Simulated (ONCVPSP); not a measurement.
Pseudopotential generation for Sb

Antimony (Sb, Z = 51), core [Kr], reference valence 4d10 5s1.75 5p3.25, valence charge 15. Computed at this level: ONCV potential, PBE, scalar-relativistic, made with ONCVPSP 4.0.1.

### The input
```
# ATOM AND REFERENCE CONFIGURATION
# atsym  z   nc   nv     iexc    psfile
  Sb 51.00    8    3        4      upf
#
#   n    l    f
    1    0    2.00
    2    0    2.00
    2    1    6.00
    3    0    2.00
    3    1    6.00
    3    2   10.00
    4    0    2.00
    4    1    6.00
    4    2   10.00
    5    0    1.75
    5    1    3.25
#
# PSEUDOPOTENTIAL AND OPTIMIZATION
# lmax
    2
#
#   l,   rc,      ep,       ncon, nbas, qcut
    0    1.80    0.00    3    7    3.00
    1    2.45    0.00    5    8    3.70
    2    1.05    0.00    4    7    7.70
#
# LOCAL POTENTIAL
# lloc, lpopt,  rc(5),   dvloc0
    4    5    0.80    1.00
#
# VANDERBILT-KLEINMAN-BYLANDER PROJECTORs
# l, nproj, debl
    0    2    1.50
    1    2    0.80
    2    2    3.40
#
# MODEL CORE CHARGE
# icmod, fcfact, rcfact
    3    2.50    1.60
#
# LOG DERIVATIVE ANALYSIS
# epsh1, epsh2, depsh
   -3.00    5.00    0.02
#
# OUTPUT GRID
# rlmax, drl
    6.00    0.01
#
# TEST CONFIGURATIONS
# ncnf
    4
# nvcnf
#   n    l    f
    3
    4    2   10.00
    5    0    2.00
    5    1    3.00
#
    3
    4    2   10.00
    5    0    2.00
    5    1    2.00
#
    3
    4    2   10.00
    5    0    2.00
    5    1    1.00
#
    3
    4    2   10.00
    5    0    1.00
    5    1    0.00
#
```

Hardware: 1 CPU thread, shared host.

Launched with:
```bash
oncvpsp.x < Sb.dat > Sb.out
```

### Output (extracts)
```
ONCVPSP  (Optimized Norm-Conservinng Vanderbilt PSeudopotential)
scalar-relativistic version 4.0.1

#   n    l    f        energy (Ha)
    1    0    2.00    -1.1137316E+03
    2    0    2.00    -1.6948846E+02
    2    1    6.00    -1.5215559E+02
    3    0    2.00    -3.3239965E+01
    3    1    6.00    -2.7590418E+01
    3    2   10.00    -1.8971605E+01
    4    0    2.00    -5.4833144E+00
    4    1    6.00    -3.7542865E+00
    4    2   10.00    -1.2445038E+00
    5    0    1.75    -4.7906066E-01
    5    1    3.25    -1.8290081E-01

Reference configufation results
  iterations    25
  all-electron total energy (Ha)   -6.48137704D+03

Begin loop to  construct optimized pseudo wave functions
and semi-local pseudopoentials for all angular momenta

   Wellstate for l =  0  n =  6
     eigenvalue =   1.0209
     asymptotic potential =   1.5209
     half-point radius =  3.2324

Calculating optimized projector #   1

 for l=   0

    Fraction of norm inside rc  0.317514
    Optimizing pswf for qcut=   3.01 a_B^-1,  ecut=   4.53 Ha
    Residual kinetic energy error=  8.79D-03 Ha

    Energy error per electron        Cutoff
         Ha          eV             Ha
         0.01000     0.27211        4.38
         0.00100     0.02721       21.28
         0.00010     0.00272       43.01
         0.00001     0.00027       82.29

Calculating optimized projector #   2

 for l=   0

    Fraction of norm inside rc  0.189687
    Optimizing pswf for qcut=   3.01 a_B^-1,  ecut=   4.53 Ha
    Residual kinetic energy error=  4.03D-02 Ha

    Energy error per electron        Cutoff
         Ha          eV             Ha
         0.01000     0.27211        5.99
         0.00100     0.02721       24.29
         0.00010     0.00272       63.78

   Wellstate for l =  1  n =  6
     eigenvalue =   0.6171
     asymptotic potential =   1.1171
     half-point radius =  4.6670

Calculating optimized projector #   1

 for l=   1

    Fraction of norm inside rc  0.395056
    Optimizing pswf for qcut=   3.70 a_B^-1,  ecut=   6.86 Ha
    Residual kinetic energy error=  5.71D-04 Ha

    Energy error per electron        Cutoff
         Ha          eV             Ha
         0.01000     0.27211        1.89
         0.00100     0.02721        6.23
         0.00010     0.00272       19.03
         0.00001     0.00027       29.37

Calculating optimized projector #   2

 for l=   1

    Fraction of norm inside rc  0.237834
    Optimizing pswf for qcut=   3.70 a_B^-1,  ecut=   6.86 Ha
    Residual kinetic energy error=  1.19D-03 Ha

    Energy error per electron        Cutoff
         Ha          eV             Ha
         0.01000     0.27211        4.09
         0.00100     0.02721        7.14
         0.00010     0.00272       23.32
         0.00001     0.00027       41.47

   Wellstate for l =  2  n =  6
     eigenvalue =   2.1555
     asymptotic potential =   2.6555
     half-point radius =  3.2900

Calculating optimized projector #   1

 for l=   2

    Fraction of norm inside rc  0.586558
    Optimizing pswf for qcut=   7.69 a_B^-1,  ecut=  29.61 Ha
    Residual kinetic energy error=  4.23D-02 Ha

    Energy error per electron        Cutoff
         Ha          eV             Ha
         0.01000     0.27211       40.43
         0.00100     0.02721      133.43
         0.00010     0.00272      158.77
         0.00001     0.00027      209.58

Calculating optimized projector #   2

 for l=   2

    Fraction of norm inside rc  0.051317
    Optimizing pswf for qcut=   7.69 a_B^-1,  ecut=  29.61 Ha
    Residual kinetic energy error=  1.42D-02 Ha

    Energy error per electron        Cutoff
         Ha          eV             Ha
         0.01000     0.27211       31.15
         0.00100     0.02721       41.69
         0.00010     0.00272      101.08
         0.00001     0.00027      201.47

Construct Vanderbilt / Kleinmman-Bylander projectors

B matrix Hermiticity error, ll=   0
   1   2    1.3061E-04

  Orthonormal projector coefficients  1.4599E+01  1.3180E+00

B matrix Hermiticity error, ll=   1
   1   2    4.4629E-05

  Orthonormal projector coefficients  8.0956E+00  6.8819E-01

B matrix Hermiticity error, ll=   2
   1   2   -5.2281E-04

  Orthonormal projector coefficients  1.7004E+01  7.6623E+00

Model core correction analysis
  based on d2Exc/dn_idn_j

d2excae - all-electron derivatives

   -2.373594D-02   -6.468139D-03   -2.975303D-03
   -6.467792D-03   -2.531104D-02   -2.019509D-02
   -2.975158D-03   -2.019448D-02   -2.186563D-02

d2excps - pseudofunction derivatives with no core correction

   -3.769973D-02   -7.771290D-03   -3.332338D-03
   -7.770855D-03   -2.603406D-02   -2.064992D-02
   -3.332206D-03   -2.064951D-02   -2.207296D-02

rms 2nd derivative error    4.709542E-03

rmatch, rhocmatch    0.8515   16.6338

Teter function model core charge with specified parameters

d2excps - pseudofunction derivatives with core correction

   -2.643164D-02   -6.942294D-03   -3.111151D-03
   -6.941993D-03   -2.533458D-02   -2.034864D-02
   -3.111034D-03   -2.034789D-02   -2.193437D-02

rms 2nd derivative error    9.312952E-04

Pseudoatom total energy  -81.324680

Diagnostic tests using Vanderbilt-Kleinman-Bylander pseudopotentials
  1 or more projectors used as specified by nproj input data

   l    rcore       rmatch      e in        delta e   norm test  slope test

   0   1.8092840   1.8642178  -0.4790607   0.0000608   1.0000605   0.9963959
   0   1.8092840   1.8642178   1.0209393   0.0003077   1.0002484   1.0002484

   1   2.4547302   2.5292611  -0.1829008  -0.0000004   1.0000265   1.0000403
   1   2.4547302   2.5292611   0.6170992   0.0000005   1.0001248   1.0001248

   2   1.0560597   1.0881240  -1.2445038   0.0000165   1.0002008   1.0002628
   2   1.0560597   1.0881240   2.1554962   0.0000865   1.0005460   1.0005460

 Testing for bound ghosts
   n   l    E NL Schr. Eq   E Basis Diag.   E Cutoff

       0                      -13.553685     56.92  WARNING - GHOST(-)
   1   0       -0.479000       -0.474975     56.92

       1                       -5.772374     49.99  WARNING - GHOST(-)
   2   1       -0.182901       -0.180276     49.99

   3   2       -1.244487       -1.240387    231.21

 Testing for highly-localized positive-energy ghosts
       l    <radius>/rc     E Basis Diag.   E Cutoff

       0        0.979585        2.819491     56.92  WARNING - GHOST(+)

Test configuration 0

   n   l     f        eae           eps        diff
   1   0  2.0000-1113.73160636
   2   0  2.0000 -169.48845582
   2   1  6.0000 -152.15558791
   3   0  2.0000  -33.23996486
   3   1  6.0000  -27.59041778
   3   2 10.0000  -18.97160454
   4   0  2.0000   -5.48331444
   4   1  6.0000   -3.75428647
   4   2 10.0000   -1.24450383   -1.24448736    1.65D-05
   5   0  1.7500   -0.47906066   -0.47899986    6.08D-05
   5   1  3.2500   -0.18290081   -0.18290123   -4.16D-07

    Total energies and differences
      AE_ref= -6.48137704D+03  AE_tst= -6.48137704D+03  dif=  0.00D+00
      PS_ref= -8.13246805D+01  PS_tst= -8.13246805D+01  dif=  4.26D-14
      PSP excitation error= -4.26D-14

Test configuration 1

   n   l     f        eae           eps        diff
   1   0  2.0000-1113.71769235
   2   0  2.0000 -169.47480926
   2   1  6.0000 -152.14197159
   3   0  2.0000  -33.22614957
   3   1  6.0000  -27.57660970
   3   2 10.0000  -18.95781436
   4   0  2.0000   -5.46955942
   4   1  6.0000   -3.74060781
   4   2 10.0000   -1.23138386   -1.23101032    3.74D-04
   5   0  2.0000   -0.47152657   -0.47142291    1.04D-04
   5   1  3.0000   -0.17742736   -0.17744408   -1.67D-05

    Total energies and differences
      AE_ref= -6.48137704D+03  AE_tst= -6.48145081D+03  dif= -7.38D-02
      PS_ref= -8.13246805D+01  PS_tst= -8.13984412D+01  dif= -7.38D-02
      PSP excitation error= -1.58D-05

Test configuration 2

   n   l     f        eae           eps        diff
   1   0  2.0000-1114.03413789
   2   0  2.0000 -169.78975401
   2   1  6.0000 -152.45709383
   3   0  2.0000  -33.54052377
   3   1  6.0000  -27.89099726
   3   2 10.0000  -19.27218047
   4   0  2.0000   -5.78291286
   4   1  6.0000   -4.05387737
   4   2 10.0000   -1.54373569   -1.54159987    2.14D-03
   5   0  2.0000   -0.75847059   -0.75832269    1.48D-04
   5   1  2.0000   -0.44074538   -0.44079762   -5.22D-05

    Total energies and differences
      AE_ref= -6.48137704D+03  AE_tst= -6.48114516D+03  dif=  2.32D-01
      PS_ref= -8.13246805D+01  PS_tst= -8.10926782D+01  dif=  2.32D-01
      PSP excitation error= -1.25D-04

Test configuration 3

   n   l     f        eae           eps        diff
   1   0  2.0000-1114.40503870
   2   0  2.0000 -170.15759820
   2   1  6.0000 -152.82527887
   3   0  2.0000  -33.90719696
   3   1  6.0000  -28.25769439
   3   2 10.0000  -19.63884373
   4   0  2.0000   -6.14729266
   4   1  6.0000   -4.41798677
   4   2 10.0000   -1.90576267   -1.90064270    5.12D-03
   5   0  2.0000   -1.08105357   -1.08082066    2.33D-04
   5   1  1.0000   -0.73798249   -0.73803168   -4.92D-05

    Total energies and differences
      AE_ref= -6.48137704D+03  AE_tst= -6.48055833D+03  dif=  8.19D-01
      PS_ref= -8.13246805D+01  PS_tst= -8.05056432D+01  dif=  8.19D-01
      PSP excitation error= -3.31D-04

Test configuration 4

   n   l     f        eae           eps        diff
   1   0  2.0000-1115.32675351
   2   0  2.0000 -171.06701566
   2   1  6.0000 -153.73569551
   3   0  2.0000  -34.81308228
   3   1  6.0000  -29.16361851
   3   2 10.0000  -20.54461307
   4   0  2.0000   -7.04324223
   4   1  6.0000   -5.31199370
   4   2 10.0000   -2.78861785   -2.77667750    1.19D-02
   5   0  1.0000   -1.82954967   -1.82942974    1.20D-04

    Total energies and differences
      AE_ref= -6.48137704D+03  AE_tst= -6.47803337D+03  dif=  3.34D+00
      PS_ref= -8.13246805D+01  PS_tst= -7.79804975D+01  dif=  3.34D+00
      PSP excitation error= -5.13D-04
```

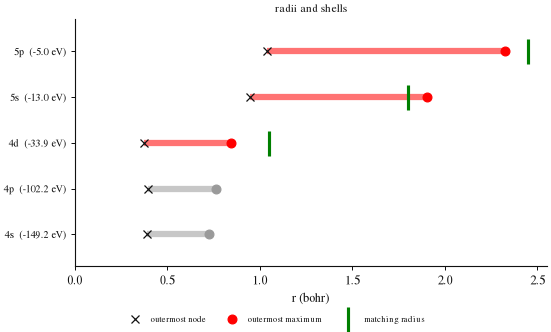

Figure 1. Outer shells of the all-electron reference atom: each bar runs from the outermost node (or the nucleus) to the outermost maximum of u(r); the tick is the radius chosen for the pseudo-wave. Shells without a tick have no pseudo-wave of their own. Levels, nodes and maxima are from ld1.x, scalar-relativistic.

- Radii against the shells: 4d: 1.05 bohr, outside the maximum; 5s: 1.80 bohr, between node and maximum; 5p: 2.45 bohr, outside the maximum.

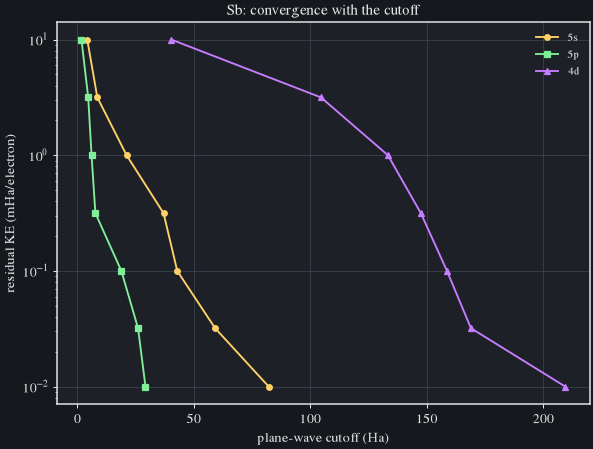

Figure 2. Residual kinetic energy of the pseudo-waves (the first of each channel, and further valence shells) beyond the plane-wave cutoff, as the generator prints it.

- Cutoffs for the occupied states: 133 Ha for 1 mHa and 159 Ha for 0.1 mHa per electron. The first is set by 4d.
- Cutoffs for 1 mHa per electron: 4d: 133 Ha; 5s: 21 Ha; 5p: 6.2 Ha.
- Hardest wave at 1 mHa per electron: 4d, with rc = 1.05 bohr and qcut = 7.7 1/bohr. The optimisation minimises, but can't always remove, the kinetic energy above qcut²/2 = 29.6 Ha, and a larger rc would as a rule soften the wave at some cost in transferability. The potential isn't sound: its ghost test gives GHOST(-) flagged for s at -368.8 eV, p at -157.1 eV; GHOST(+) flagged for s at 76.7 eV.

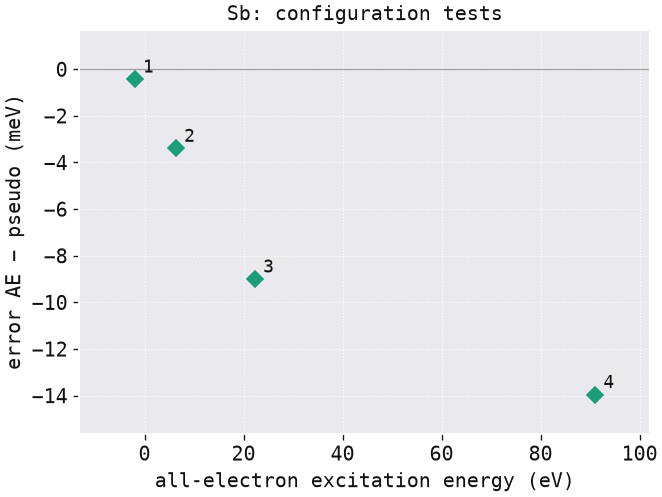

Figure 3. Errors, all-electron minus pseudo, of the energies of valence configurations relative to the unpolarised reference 4d10 5s1.75 5p3.25. Points: 1 = 4d10 5s2 5p3; 2 = 4d10 5s2 5p2; 3 = 4d10 5s2 5p1; 4 = 4d10 5s1 5p0.

- Worst configuration: 4d10 5s1 5p0 (charge +4): the error is -14 meV on an all-electron energy of +90.99 eV relative to the reference, or 0.015 %.
- Errors in meV: 4d10 5s2 5p3: -0.4; 4d10 5s2 5p2: -3.4; 4d10 5s2 5p1: -9.0; 4d10 5s1 5p0: -14.
- Configurations within 10 meV and within 50 meV: 3 and 4 of 4.

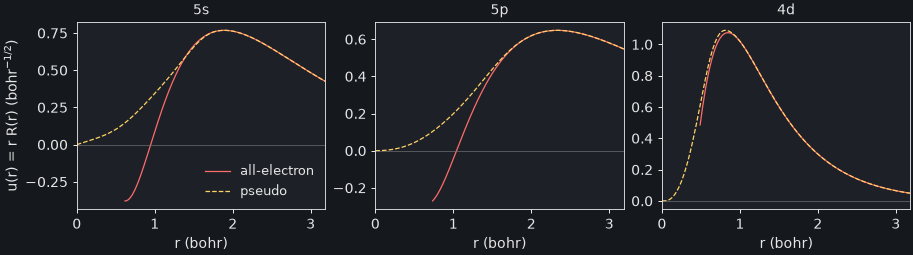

Figure 4. Partial waves u(r) = r R(r), all-electron (solid) and pseudo (dashed). The innermost oscillations of some all-electron curves aren't drawn. Reference configuration 4d10 5s1.75 5p3.25.

- Matching radii: 5s at 1.80 bohr; 5p at 2.45 bohr; 4d at 1.05 bohr. The curves merge smoothly, so the plot gives these only roughly.
- Nodes of the pseudo-waves: 5s has no node; 5p has no node; 4d has no node.
- Cutoffs needed: 133 Ha (loose) and 159 Ha (tight), as the cutoffs at which the residual kinetic energy of the hardest occupied pseudo-wave falls to 1 and 0.1 mHa per electron.

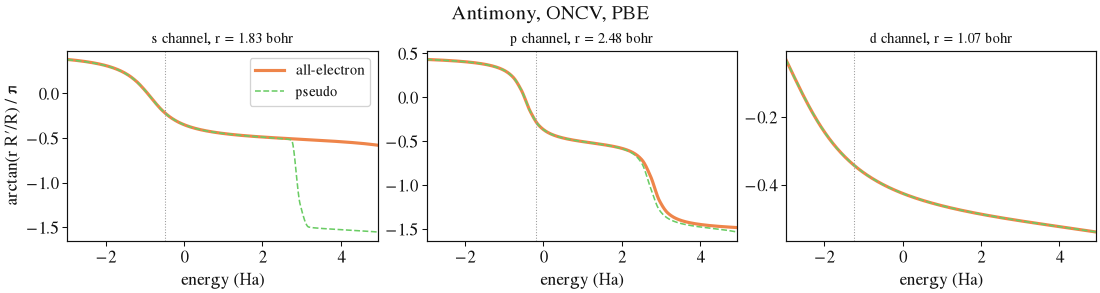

Figure 5. Unwrapped phase arctan(r R′/R) in units of π against energy, all-electron (solid) and pseudo (dashed); the pseudo phase is matched to the all-electron one at the reference energy. Here R(r) is the radial function. A near-vertical step is a level narrower than the spacing of the points behind the curves. The dotted line marks the reference energy of the channel. Not drawn: f: not judged.

- Ghost states: Going away from the reference energies, the phases part by more than π/2 in: s at about 2.9 Ha (above its reference energy, pseudo phase lower, at the flagged ghost). Such a step is either a state that only one of the two atoms has or an ordinary level shifted in energy. The separate test gives: GHOST(-) flagged for s at -368.8 eV, p at -157.1 eV; GHOST(+) flagged for s at 76.7 eV. The bound ghosts lie below the range of the plot.
- Range over which the phases agree within 0.05 rad: s: up to about 2.8 Ha; p: up to about 2.3 Ha; d: over the whole range drawn.

### Summary

- outcome: generated, with a ghost state
- cutoffs needed: 133 Ha and 159 Ha (the cutoffs at which the residual kinetic energy of the hardest occupied pseudo-wave falls to 1 and 0.1 mHa per electron)
- ghost test: GHOST(-) flagged for s at -368.8 eV, p at -157.1 eV; GHOST(+) flagged for s at 76.7 eV
- largest excitation error: -14 meV (all-electron minus pseudo) for 4d10 5s1 5p0, out of 4 test configurations
- rms error of d²Exc/dni dnj: 4.71 mHa without and 0.93 mHa with the model core
- clearest signs, in the scattering phases, of states that the all-electron atom lacks: s near 2.8 Ha
- range over which the phases arctan(r R′/R) at the test radius agree within 0.05 rad (a looser test near the poles than one of phase shifts): s: up to about 2.8 Ha; p: up to about 2.3 Ha; d: over the whole range computed; f: not judged, local potential alone
- wall time: 4 s

### Remarks

The potential has a bound ghost state, so it can't be used as it stands.
